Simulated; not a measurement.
# How the atoms sit in SnI₂

SnI₂, orthorhombic, space group Cmcm (No. 63); a = 8.119 Å, b = 8.473 Å and c = 7.941 Å. This is the relaxed structure, by r²SCAN.

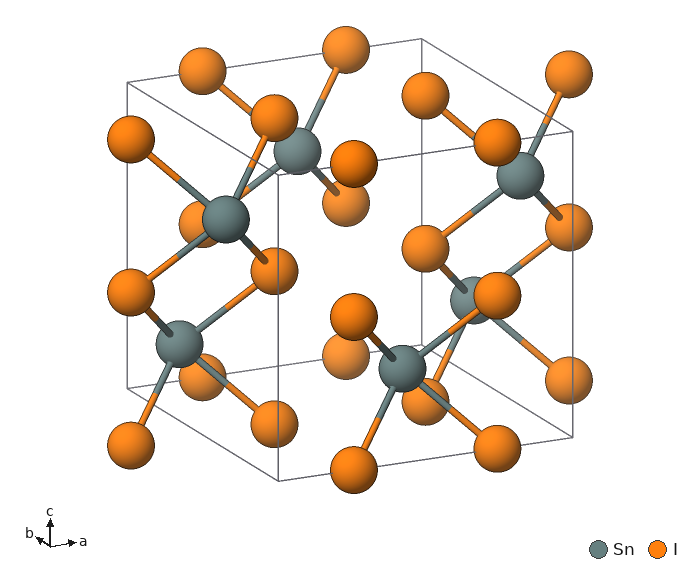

The frame is the conventional cell. Atoms beyond the cell are drawn where they complete the neighbours of those inside.

Around each Sn lie four I, 3.09 Å away. Each I is bound to two Sn. The bonds drawn link the atoms into chains.

The conventional cell holds 4 formula units in 546.3 Å³, which makes a density of 4.53 g/cm³. The structure was constructed for the calculation and doesn't come from an experiment.

The run (cell relaxation, r2SCAN, SnI2, 6 atoms, k-mesh 4×4×4, cutoff 500 eV) took 58 s on 4 threads of Arm Neoverse V1, shared host.
